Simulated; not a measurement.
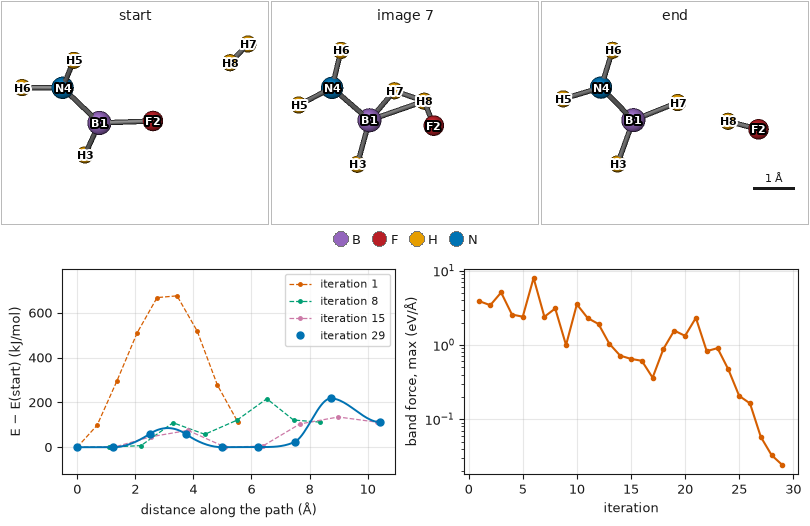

A search for the minimum-energy path of BNH5F, made up at the start of BNH3F and H2 by the nudged elastic band. Images are numbered from 0 (start) to 8 (end). The plot follows the band through its iterations. A ball-and-stick model, seen at a tilt.

Theory: RKS PBE/def2-mTZVP. Run with 7 movable images; climbing image; force threshold 0.03 eV/Å; iteration limit 60; starting path by straight interpolation.

**Did the band converge, and can the barrier be trusted?**

The run is converged, with reservations. The band converged in 29 iterations. The largest component of the band force went from 3.9 to 0.024 eV/Å. The climbing image converged on the top of the path. Its curvatures weren't checked. The straight starting path can push atoms close together and costs iterations. The first iteration put the highest image at 675.6 kJ/mol. The energy climbs by 217.7 kJ/mol to image 7 and then falls by 105.8 kJ/mol, so the end point sits at +112.0 kJ/mol.

Limits of the set-up: the start holds two separate molecules, 2.7 Å apart at their closest, whose relative position is a soft coordinate and is computed without a dispersion correction.

Timing: a run of the PBE/def2-mTZVP path search behind this (8 atoms in its input) took 4.4 min on one thread of Arm Neoverse V2, with a peak memory of 0.11 GiB. Launch command: `dft run input.yaml --threads 1 --pin off --max-ram 2048MiB --backend cpu --events-out ev --progress --plain --runs-dir out`. The host was shared, and the program was a development build.
